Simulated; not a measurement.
# Dielectric response of PbS (110) films, part 2 of 5

How well do thin rocksalt PbS (110) films screen a perpendicular field?

Plane-wave DFT, PBEsol, built-in PAW (the session's first sound run).

So far. Step 2 (Relaxation, 10 atoms, units 5): The work function of the upper face is 4.30 eV.

### Step 3. Single point on the relaxed film, 10 atoms, units 5

The film was relaxed beforehand; a single point on the relaxed positions gives its levels and potential.

input.yaml

```yaml
crystal:
  lattice:
    - [4.20021428, 0.0, 0.0]
    - [0.0, 5.94, 0.0]
    - [0.0, 0.0, 26.4004285605]
  atoms:
    - { symbol: Pb, position: [0.5, 0.5, 0.3474497559] }
    - { symbol: S, position: [0.5, 0.0, 0.3468694231] }
    - { symbol: Pb, position: [0.0, 0.0, 0.4176449781] }
    - { symbol: S, position: [0.0, 0.5, 0.4176915731] }
    - { symbol: Pb, position: [0.5, 0.5, 0.5000000005] }
    - { symbol: S, position: [0.5, 0.0, 0.4999999998] }
    - { symbol: Pb, position: [0.0, 0.0, 0.5823550225] }
    - { symbol: S, position: [0.0, 0.5, 0.5823084274] }
    - { symbol: Pb, position: [0.5, 0.5, 0.6525502422] }
    - { symbol: S, position: [0.5, 0.0, 0.6531305773] }
kpoints:
  mp_grid: { grid: [8, 6, 1] }
hamiltonian:
  xc: pbesol
scf:
  occupations: { method: fermi_dirac, width: 0.03 }
  convergence: { dr2_threshold: 1.0e-09 }
efield:
  axis: 3
  dipole_correction: true
  ramp_position: 0.97
  ramp_width: 0.06
output:
  eigenvalues: true
  write_potential: true
  write_density: true
  volumetric_format: npy
```

Run with:

```
> dft run input.yaml --threads 4 --pin off --max-ram 12288MiB --backend cpu --events-out ev --progress --plain --runs-dir out
```

Numbers of over 12 decimals in the logs are rounded to 6 here.

The log of the run:

```text
[...]
Crystal: 10 atoms, lattice volume = 658.671 Å³
Basis set: ecut = 420 eV, 12745 PW (Γ)
Bands: 60, of which v1, the nominal top of the filled ones, is band 50 counted from 1 (49 counted from 0)
Symmetry: 4 space group operations
k-points: 20 of 48
[...]
SCF iter   1: F=—  HF=-63202.928197 eV  |F-HF|=—  |Δ(HF+E_count)|=         —  Δρ=2.81e-3  dr2=1.01e-1  ethr=1.77e-3  p=-0.000 e·Å  D=-3.39e-9 V/Å  ΔV_dip=0.00 eV  dr2_dipole=1.56e-13  V_vac-E_F(+/−)=4.24/4.24 eV  ⟨swp⟩=8.2  Hψ=5034  notcnv=0  defer=4
[...]
SCF iter   9: F=-63202.903720 eV  HF=-63202.903720 eV  |F-HF|=4.51e-10  |Δ(HF+E_count)|=   6.48e-9  Δρ=2.13e-7  dr2=3.06e-10  ethr=1.00e-12  p=0.000 e·Å  D=3.36e-8 V/Å  ΔV_dip=-0.00 eV  dr2_dipole=1.26e-13  V_vac-E_F(+/−)=4.30/4.30 eV  ⟨swp⟩=12.0  Hψ=4038  notcnv=0
SCF 1 converged in 9 iterations: F = -63202.903720 eV  dr2 = 3.06e-10
[...]
WARN: The output density's exchange-correlation potential varies sharply where the density is thin. Do not read a vacuum level from v_tot or v_xc, or from such a field of the output density. On a cell that repeats whose density bears no net charge and no dipole along the vacuum's axis use v_es (v_loc + v_h of the components); under efield.dipole_correction with no amplitude use v_es + v_field, which holds any externa [...]
SCF converged after 9 iterations
Free energy (F): -63202.903720 eV
[...]
Internal energy: -63202.899961 eV  (E = F + TS)
E sigma→0 (E₀):  -63202.901840 eV
Entropy (-TS):   -0.003759 eV (-0.376 meV/atom)
Fermi energy:    0.698855 eV
Dipole field:    D = -0.000000 V/Å  (p = -0.000001 e·Å, saw-weighted, corrected)
Work function:   Φ+ = 4.3015 eV   Φ− = 4.3014 eV
[...]
--- Band table (eV; the first three rows and the last of 20) ---
  k-point 0: bands = [... 46 lower, -0.8157, -0.6313, -0.2906, -0.2130, 1.6518, 1.9373, 2.8721, 3.2289, ... 6 higher]
  k-point 1: bands = [... 46 lower, -0.8534, -0.5976, -0.2195, -0.1743, 1.4295, 1.8748, 2.7478, 2.9211, ... 6 higher]
  k-point 2: bands = [... 46 lower, -0.5278, -0.5224, -0.1298, 0.2015, 0.9680, 1.7989, 2.1884, 2.5070, ... 6 higher]
  k-point 19: bands = [... 46 lower, -0.1291, 0.0225, 0.0761, 0.6500, 0.6659, 1.6971, 1.9955, 2.1955, ... 6 higher]
```

The job ended after 35 s (4 threads of Arm Neoverse V1, shared host; peak memory 1.6 GiB).

The column dr2 measures how far the density is from self-consistency, as an energy; F and HF (Harris–Foulkes) agree once it is small.

Numbers from this step:

```
energy at zero smearing : -63202.9018 eV
dipole along the normal : -8.36e-7 e·Å
```

Running mean over 2.1 Å of the planar mean; the ramp of the sawtooth is left out. Table of electron's electrostatic potential energy less the Fermi level by z:

| z (Å) | electron's electrostatic potential energy less the Fermi level (eV) |
| --- | --- |
| 4 | 4.30 |
| 6 | 4.28 |
| 8 | 0.816 |
| 10 | -5.10 |
| 12 | -3.57 |
| 14 | -3.57 |
| 16 | -5.06 |
| 18 | -1.25 |
| 20 | 4.25 |
| 22 | 4.30 |

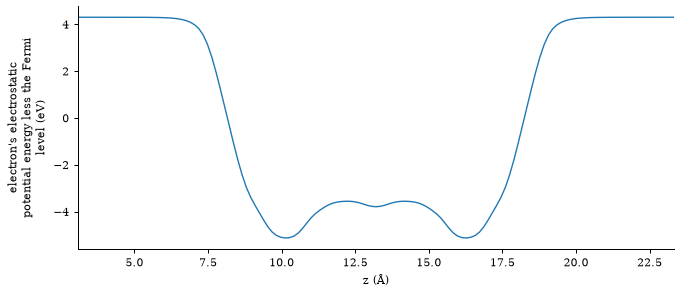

Electron's electrostatic potential energy less the Fermi level, plotted against z.

The work function of the upper face is 4.30 eV.

### Step 4. Single point, 10 atoms, units 5, field 0.1 V/Å

A sawtooth potential applies the field, turning back in the middle of the vacuum. With the dipole correction the typed value is the field outside the slab. The induced dipole is small, so the SCF threshold is tight.

Changes to input.yaml since step 3:

```diff
@@ -22,3 +22,3 @@
   occupations: { method: fermi_dirac, width: 0.03 }
-  convergence: { dr2_threshold: 1.0e-09 }
+  convergence: { dr2_threshold: 1.0e-10 }
 efield:
@@ -26,6 +26,6 @@
   dipole_correction: true
-  ramp_position: 0.97
-  ramp_width: 0.06
+  ramp_position: 0.9616
+  ramp_width: 0.0767
+  amplitude: 0.1
 output:
-  eigenvalues: true
   write_potential: true
```

The log of the run:

```text
[...]
Crystal: 10 atoms, lattice volume = 658.671 Å³
Basis set: ecut = 420 eV, 12745 PW (Γ)
Bands: 60, of which v1, the nominal top of the filled ones, is band 50 counted from 1 (49 counted from 0)
Symmetry: 4 space group operations
k-points: 20 of 48
[...]
SCF iter   1: F=—  HF=-63205.939785 eV  |F-HF|=—  |Δ(HF+E_count)|=         —  Δρ=2.39e-2  dr2=1.03e1  ethr=3.10e-3  p=0.146 e·Å  D=4.01e-2 V/Å  ΔV_dip=-1.06 eV  dr2_dipole=1.13e-3  V_vac-E_F(+/−)=6.28/4.96 eV  ⟨swp⟩=7.8  Hψ=4911  notcnv=0
[...]
SCF iter  12: F=-63202.910763 eV  HF=-63202.910763 eV  |F-HF|=7.28e-12  |Δ(HF+E_count)|=  6.48e-10  Δρ=9.43e-8  dr2=6.53e-11  ethr=1.00e-12  p=0.141 e·Å  D=3.87e-2 V/Å  ΔV_dip=-1.02 eV  dr2_dipole=2.47e-13  V_vac-E_F(+/−)=4.95/3.59 eV  ⟨swp⟩=12.9  Hψ=5640  notcnv=0
SCF 1 converged in 12 iterations: F = -63202.910763 eV  dr2 = 6.53e-11
[...]
SCF converged after 12 iterations
Free energy (F): -63202.910763 eV
[...]
Internal energy: -63202.906995 eV  (E = F + TS)
E sigma→0 (E₀):  -63202.908879 eV
Entropy (-TS):   -0.003767 eV (-0.377 meV/atom)
Fermi energy:    0.698252 eV
Dipole field:    D = 0.038698 V/Å  (p = 0.140863 e·Å, saw-weighted, corrected)
Work function:   not extracted (applied field tilts the vacuum); planar V_es + V_field profile in the machine report
[...]
--- Band table (eV; the first three rows and the last of 20) ---
  k-point 0: bands = [... 46 lower, -0.8176, -0.6304, -0.2940, -0.2103, 1.6491, 1.9380, 2.8714, 3.2282, ... 6 higher]
  k-point 1: bands = [... 46 lower, -0.8548, -0.5972, -0.2247, -0.1700, 1.4276, 1.8749, 2.7471, 2.9204, ... 6 higher]
  k-point 2: bands = [... 46 lower, -0.5238, -0.5224, -0.1310, 0.2017, 0.9667, 1.7987, 2.1875, 2.5063, ... 6 higher]
  k-point 19: bands = [... 46 lower, -0.1298, 0.0132, 0.0842, 0.6492, 0.6654, 1.6961, 1.9950, 2.1944, ... 6 higher]
```

Wall time 41 s (4 threads); peak memory 1.6 GiB; 2.6 min of CPU time.

Numbers from this step:

* energy at zero smearing: -63202.9089 eV
* dipole along the normal: 0.1409 e·Å

The dipole is 0.141 e·Å.

### Step 5. Single point, 10 atoms, units 5, field -0.1 V/Å

Changes to input.yaml since step 4:

```diff
@@ -28,3 +28,3 @@
   ramp_width: 0.0767
-  amplitude: 0.1
+  amplitude: -0.1
 output:
```

The log of the run:

```text
[...]
Crystal: 10 atoms, lattice volume = 658.671 Å³
Basis set: ecut = 420 eV, 12745 PW (Γ)
Bands: 60, of which v1, the nominal top of the filled ones, is band 50 counted from 1 (49 counted from 0)
Symmetry: 4 space group operations
k-points: 20 of 48
[...]
k-point 0: bands = [... 46 lower, -0.8177, -0.6306, -0.2942, -0.2105, 1.6490, 1.9379, 2.8713, 3.2281, ... 6 higher]
  k-point 1: bands = [... 46 lower, -0.8549, -0.5974, -0.2248, -0.1702, 1.4274, 1.8748, 2.7469, 2.9202, ... 6 higher]
  k-point 2: bands = [... 46 lower, -0.5239, -0.5226, -0.1311, 0.2015, 0.9666, 1.7985, 2.1874, 2.5061, ... 6 higher]
  k-point 19: bands = [... 46 lower, -0.1299, 0.0131, 0.0841, 0.6490, 0.6652, 1.6959, 1.9949, 2.1943, ... 6 higher]
[key lines of the parts left out:]
SCF converged after 12 iterations
Free energy (F): -63202.910763 eV
Fermi energy:    0.698090 eV
Dipole field:    D = -0.038698 V/Å  (p = -0.140863 e·Å, saw-weighted, corrected)
```

Wall time 41 s (4 threads); peak memory 1.6 GiB.

The dipole is -0.141 e·Å.

### Step 6. Response with the atoms held, 10 atoms, units 5

This step: plane-wave DFT, PBEsol, built-in PAW; response to a field along the normal, atoms held.

The two fields give this film's response with the atoms held: the electronic part.

This step gave:

```
equivalent conductor thickness p/(ε₀AE) : 10.22 Å
distance between the outer atoms        : 8.085 Å
thickness                               : 10.50 Å
inner field over outer field            : 0.06041
local ε in the middle                   : 16.55
```

Local field over the applied field, running mean. From the potentials at -0.1 and 0.1 V/Å; running mean over 2.1 Å, taken twice. Local field over applied field against z:

| z (Å) | local field over applied field |
| --- | --- |
| 5 | 0.992 |
| 6 | 0.950 |
| 7 | 0.787 |
| 8 | 0.478 |
| 9 | 0.185 |
| 10 | 0.0547 |
| 11 | 0.0462 |
| 12 | 0.0585 |
| 13 | 0.0608 |
| 14 | 0.0602 |
| 15 | 0.0519 |
| 16 | 0.0436 |
| 17 | 0.111 |
| 18 | 0.346 |
| 19 | 0.676 |
| 20 | 0.904 |
| 21 | 0.983 |
| 22 | 0.998 |

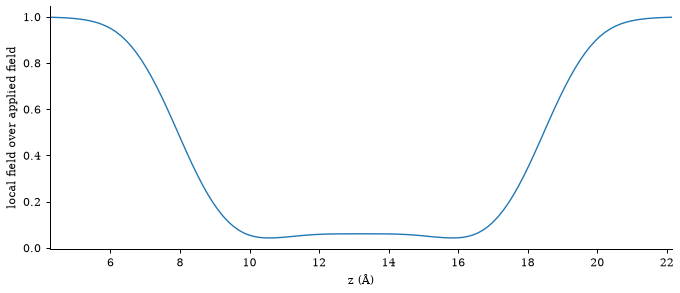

Local field over applied field against z.

Electrons, planar mean, per unit field. The induced electron density by z:

| z (Å) | induced electron density (e/Å³ per V/Å) |
| --- | --- |
| 5 | 2.4e-5 |
| 6 | 1.8e-4 |
| 7 | 0.00109 |
| 8 | 0.00343 |
| 9 | 7.3e-4 |
| 10 | -6.5e-5 |
| 11 | -2.6e-4 |
| 12 | -7.6e-5 |
| 13 | 4.4e-5 |
| 14 | -3.5e-4 |
| 15 | 2.5e-4 |
| 16 | -4.9e-5 |
| 17 | -4.5e-4 |
| 18 | -0.00269 |
| 19 | -0.00202 |
| 20 | -3.7e-4 |
| 21 | -5.5e-5 |
| 22 | -7.1e-6 |

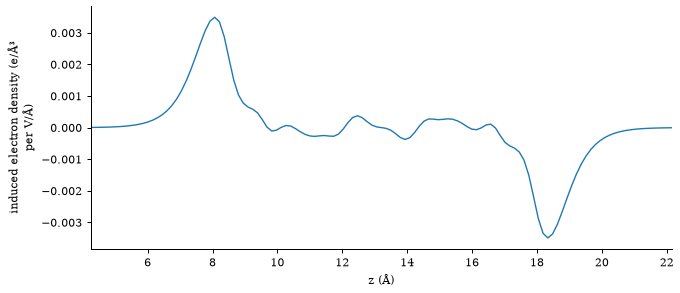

Induced electron density, plotted against z.

By hand: between -0.1 and 0.1 V/Å the dipole changes by 0.2817 e·Å, a slope of 1.409 e·Å²/V. A perfect conductor of thickness t has p = ε₀AEt, so t = 180.95 × 1.409 / 24.949 = 10.22 Å (e/ε₀ = 180.95 V·Å, A in Å²).

The induced dipole is that of a conductor 10.22 Å thick.

### Step 7. Relaxing in the field, 10 atoms, field 0.05 V/Å

This step: plane-wave DFT, PBEsol, built-in PAW.

Now the atoms may follow the field. A weak field makes forces of meV/Å to tens of meV/Å, so the force tolerance is set well below the usual one.

Changes to input.yaml since step 5:

```diff
@@ -26,5 +26,8 @@
   dipole_correction: true
-  ramp_position: 0.9616
-  ramp_width: 0.0767
-  amplitude: -0.1
+  ramp_position: 0.97
+  ramp_width: 0.06
+  amplitude: 0.05
+relax:
+  f_tol: 0.0006
+  max_steps: 70
 output:
```

The log of the run:

```text
[...]
Crystal: 10 atoms, lattice volume = 658.671 Å³
Basis set: ecut = 420 eV, 12745 PW (Γ), exchange–correlation on 60×80×360 points (8 copies of the dense FFT grid, shifted against one another)
Bands: 60, of which v1, the nominal top of the filled ones, is band 50 counted from 1 (49 counted from 0)
Symmetry: 4 space group operations
k-points: 20 of 48
[...]
SCF iter   1: F=—  HF=-63205.934091 eV  |F-HF|=—  |Δ(HF+E_count)|=         —  Δρ=2.39e-2  dr2=1.03e1  ethr=3.10e-3  p=0.073 e·Å  D=2.00e-2 V/Å  ΔV_dip=-0.53 eV  dr2_dipole=2.82e-4  V_vac-E_F(+/−)=5.98/5.30 eV  ⟨swp⟩=7.8  Hψ=4940  notcnv=0
[...]
SCF iter  12: F=-63202.905326 eV  HF=-63202.905326 eV  |F-HF|=2.55e-10  |Δ(HF+E_count)|=   1.19e-9  Δρ=9.28e-8  dr2=6.08e-11  ethr=1.00e-12  p=0.070 e·Å  D=1.93e-2 V/Å  ΔV_dip=-0.51 eV  dr2_dipole=2.71e-13  V_vac-E_F(+/−)=4.63/3.94 eV  ⟨swp⟩=6.0  Hψ=8257  notcnv=0
SCF 1 converged in 12 iterations: F = -63202.905326 eV  dr2 = 6.08e-11
[...]
relax step   1: F+E_penalty+E_count = -63202.90532569 eV  Δ(F+E_penalty+E_count) = +0.000e0 eV  max|allowed force component| = 1.452e-2 eV/Å  Δτ_max = 0.0000 Å  (12 SCF iters, accepted)
[...]
SCF iter   8: F=-63202.905379 eV  HF=-63202.905379 eV  |F-HF|=1.02e-10  |Δ(HF+E_count)|=  3.71e-10  Δρ=7.67e-8  dr2=3.38e-11  ethr=1.00e-12  p=0.076 e·Å  D=2.09e-2 V/Å  ΔV_dip=-0.55 eV  dr2_dipole=2.07e-13  V_vac-E_F(+/−)=4.61/3.96 eV  ⟨swp⟩=7.9  Hψ=6953  notcnv=0
SCF 2 converged in 8 iterations: F = -63202.905379 eV  dr2 = 3.38e-11
relax step   2: F+E_penalty+E_count = -63202.90537901 eV  Δ(F+E_penalty+E_count) = -5.332e-5 eV  max|allowed force component| = 1.095e-2 eV/Å  Δτ_max = 0.0079 Å  (8 SCF iters, accepted)
SCF iter   1: F=—  HF=-63202.905312 eV  |F-HF|=—  |Δ(HF+E_count)|=         —  Δρ=5.26e-5  dr2=4.71e-5  ethr=9.06e-7  p=0.076 e·Å  D=2.09e-2 V/Å  ΔV_dip=-0.55 eV  dr2_dipole=2.18e-5  V_vac-E_F(+/−)=4.61/3.96 eV  ⟨swp⟩=2.0  Hψ=2165  notcnv=0  defer=76
[...]
SCF iter   8: F=-63202.905421 eV  HF=-63202.905421 eV  |F-HF|=9.46e-11  |Δ(HF+E_count)|=  1.46e-11  Δρ=2.51e-8  dr2=3.43e-12  ethr=1.00e-12  p=0.074 e·Å  D=2.04e-2 V/Å  ΔV_dip=-0.54 eV  dr2_dipole=4.31e-13  V_vac-E_F(+/−)=4.62/3.95 eV  ⟨swp⟩=7.0  Hψ=6615  notcnv=0
SCF 3 converged in 8 iterations: F = -63202.905421 eV  dr2 = 3.43e-12
relax step   3: F+E_penalty+E_count = -63202.90542059 eV  Δ(F+E_penalty+E_count) = -4.158e-5 eV  max|allowed force component| = 8.522e-4 eV/Å  Δτ_max = 0.0034 Å  (8 SCF iters, accepted)
SCF iter   1: F=—  HF=-63202.905201 eV  |F-HF|=—  |Δ(HF+E_count)|=         —  Δρ=2.01e-6  dr2=7.09e-8  ethr=7.50e-10  p=0.074 e·Å  D=2.04e-2 V/Å  ΔV_dip=-0.54 eV  dr2_dipole=2.32e-9  V_vac-E_F(+/−)=4.62/3.95 eV  ⟨swp⟩=2.2  Hψ=2468  notcnv=0  defer=76
[...]
SCF iter   5: F=-63202.905421 eV  HF=-63202.905421 eV  |F-HF|=1.02e-10  |Δ(HF+E_count)|=  8.00e-11  Δρ=3.95e-8  dr2=1.29e-11  ethr=1.00e-12  p=0.074 e·Å  D=2.04e-2 V/Å  ΔV_dip=-0.54 eV  dr2_dipole=1.71e-12  V_vac-E_F(+/−)=4.62/3.95 eV  ⟨swp⟩=6.2  Hψ=7123  notcnv=0
SCF 4 converged in 5 iterations: F = -63202.905421 eV  dr2 = 1.29e-11
relax step   4: F+E_penalty+E_count = -63202.90542073 eV  Δ(F+E_penalty+E_count) = -1.318e-7 eV  max|allowed force component| = 1.963e-4 eV/Å  Δτ_max = 0.0002 Å  (5 SCF iters, accepted)
NSCF: frozen V_eff on 20 k-points
[...]
SCF converged after 5 iterations
Free energy (F): -63202.905421 eV
[...]
Internal energy: -63202.901650 eV  (E = F + TS)
E sigma→0 (E₀):  -63202.903536 eV
Entropy (-TS):   -0.003770 eV (-0.377 meV/atom)
Fermi energy:    0.699457 eV
Dipole field:    D = 0.020358 V/Å  (p = 0.074103 e·Å, saw-weighted, corrected)
Work function:   not extracted (applied field tilts the vacuum); planar V_es + V_field profile in the machine report
[...]
--- Forces (eV/Å), atoms counted from 1 ---
  atom   1  Pb     0.00000000     0.00000000    -0.00011703
  atom   2  S      0.00000000     0.00000000    -0.00010048
  atom   3  Pb     0.00000000     0.00000000     0.00018825
  atom   4  S      0.00000000     0.00000000     0.00016863
  atom   5  Pb     0.00000000     0.00000000    -0.00006891
  atom   6  S      0.00000000     0.00000000    -0.00019014
  atom   7  Pb     0.00000000     0.00000000     0.00019302
  atom   8  S      0.00000000     0.00000000     0.00019635
  atom   9  Pb     0.00000000     0.00000000    -0.00014743
  atom  10  S      0.00000000     0.00000000    -0.00012196
  max |Σ_I F_I| component: 2.88e-7 eV/Å
--- Band table (eV; the first three rows and the last of 20) ---
  k-point 0: bands = [... 46 lower, -0.8166, -0.6319, -0.2914, -0.2124, 1.6512, 1.9370, 2.8717, 3.2282, ... 6 higher]
  k-point 1: bands = [... 46 lower, -0.8543, -0.5983, -0.2203, -0.1737, 1.4289, 1.8745, 2.7473, 2.9204, ... 6 higher]
  k-point 2: bands = [... 46 lower, -0.5278, -0.5231, -0.1299, 0.2014, 0.9675, 1.7987, 2.1878, 2.5065, ... 6 higher]
  k-point 19: bands = [... 46 lower, -0.1298, 0.0220, 0.0756, 0.6504, 0.6668, 1.6965, 1.9961, 2.1961, ... 6 higher]
--- Relaxed structure (4 steps of the walk, 4 accepted, 0 SCFs on fresh bases) ---
  F+E_penalty+E_count = -63202.90542073 eV   max|allowed force component| = 1.963e-4 eV/Å
  atoms:
    - { symbol: Pb, position: [0.5, 0.5, 0.347591] }
    - { symbol: S, position: [0.5, 0.0, 0.346775] }
    - { symbol: Pb, position: [0.0, 0.0, 0.417631] }
    - { symbol: S, position: [0.0, 0.5, 0.417747] }
    - { symbol: Pb, position: [0.5, 0.5, 0.500127] }
    - { symbol: S, position: [0.5, 0.0, 0.499860] }
    - { symbol: Pb, position: [0.0, 0.0, 0.582303] }
    - { symbol: S, position: [0.0, 0.5, 0.582352] }
    - { symbol: Pb, position: [0.5, 0.5, 0.652647] }
    - { symbol: S, position: [0.5, 0.0, 0.652966] }
```

Wall time 94 s (4 threads); peak memory 1.4 GiB; 6.1 min of CPU time.

No atom moved by 0.005 Å in the relaxation.

This step gave:

```
energy at zero smearing : -63202.9035 eV
dipole along the normal : 0.07410 e·Å
```

The relaxation took 4 steps and lowered the energy by 9.5e-5 eV; the largest force on the free atoms ends at 2.0e-4 eV/Å.

The dipole is 0.0741 e·Å.

### Step 8. Relaxing in the field, 10 atoms, field -0.05 V/Å

The opposite sign, again from the field-free geometry; the difference of the two cancels what relaxes without a field.

Changes to input.yaml since step 7:

```diff
@@ -28,3 +28,3 @@
   ramp_width: 0.06
-  amplitude: 0.05
+  amplitude: -0.05
 relax:
```

The log of the run:

```text
[...]
Crystal: 10 atoms, lattice volume = 658.671 Å³
Basis set: ecut = 420 eV, 12745 PW (Γ), exchange–correlation on 60×80×360 points (8 copies of the dense FFT grid, shifted against one another)
Bands: 60, of which v1, the nominal top of the filled ones, is band 50 counted from 1 (49 counted from 0)
Symmetry: 4 space group operations
k-points: 20 of 48
[...]
- { symbol: S, position: [0.5, 0.0, 0.347034] }
    - { symbol: Pb, position: [0.0, 0.0, 0.417697] }
    - { symbol: S, position: [0.0, 0.5, 0.417648] }
    - { symbol: Pb, position: [0.5, 0.5, 0.499873] }
    - { symbol: S, position: [0.5, 0.0, 0.500140] }
    - { symbol: Pb, position: [0.0, 0.0, 0.582369] }
    - { symbol: S, position: [0.0, 0.5, 0.582253] }
    - { symbol: Pb, position: [0.5, 0.5, 0.652409] }
    - { symbol: S, position: [0.5, 0.0, 0.653225] }
[key lines of the parts left out:]
SCF converged after 5 iterations
Free energy (F): -63202.905421 eV
Fermi energy:    0.699457 eV
Dipole field:    D = -0.020358 V/Å  (p = -0.074103 e·Å, saw-weighted, corrected)
```

Run time: 92 s. Hardware: 4 threads; peak memory 1.4 GiB.

Hardly anything moved in the relaxation; the energy changed by under 0.2 meV an atom.

The relaxation took 4 steps and lowered the energy by 9.5e-5 eV; the largest force on the free atoms ends at 2.0e-4 eV/Å.

The dipole is -0.0741 e·Å.

### Step 9. Response with the atoms relaxed, 10 atoms, units 5

This step: plane-wave DFT, PBEsol, built-in PAW; response to a field along the normal, atoms relaxed.

The two relaxed runs give the static response.

Numbers from this step:

| Quantity | Value |
| --- | --- |
| equivalent conductor thickness p/(ε₀AE) | 10.75 Å |
| distance between the outer atoms | 8.084 Å |
| inner field over outer field | -0.03219 |

Local field over the applied field, running mean. From the potentials at -0.05 and 0.05 V/Å; running mean over 2.1 Å, taken twice. Table of local field over applied field by z:

| z (Å) | local field over applied field |
| --- | --- |
| 5 | 0.993 |
| 6 | 0.955 |
| 7 | 0.784 |
| 8 | 0.423 |
| 9 | 0.0729 |
| 10 | -0.0111 |
| 11 | 0.0850 |
| 12 | 0.0642 |
| 13 | -0.0512 |
| 14 | -0.0217 |
| 15 | 0.0944 |
| 16 | 0.0584 |
| 17 | 0.00238 |
| 18 | 0.242 |
| 19 | 0.662 |
| 20 | 0.917 |
| 21 | 0.984 |
| 22 | 0.998 |

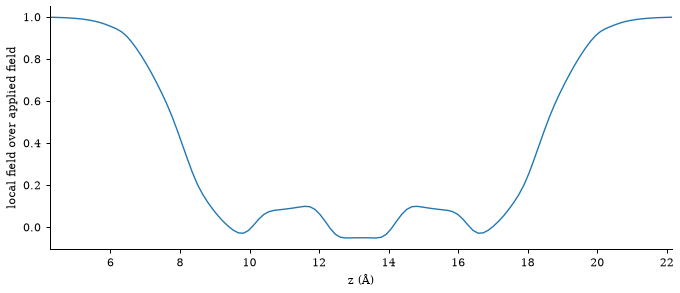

Local field over applied field against z.

The induced dipole is that of a conductor 10.75 Å thick.

[end of part 2 of 5]

[Logs are printed without paths, hosts, clocks, repeated set-up lines and the standing remarks that a program may print on its own settings, such as how far it seeks lower states.]

[Hosts, paths, dates, database ids (printed as entryN), source tags and the programs' standing remarks are cut or masked in the printed files.]

[Maps of the electrostatic potential energy from the program leave out the sawtooth potential of an applied field or a dipole correction, so their vacuum need not be flat; planar profiles and work functions include it.]
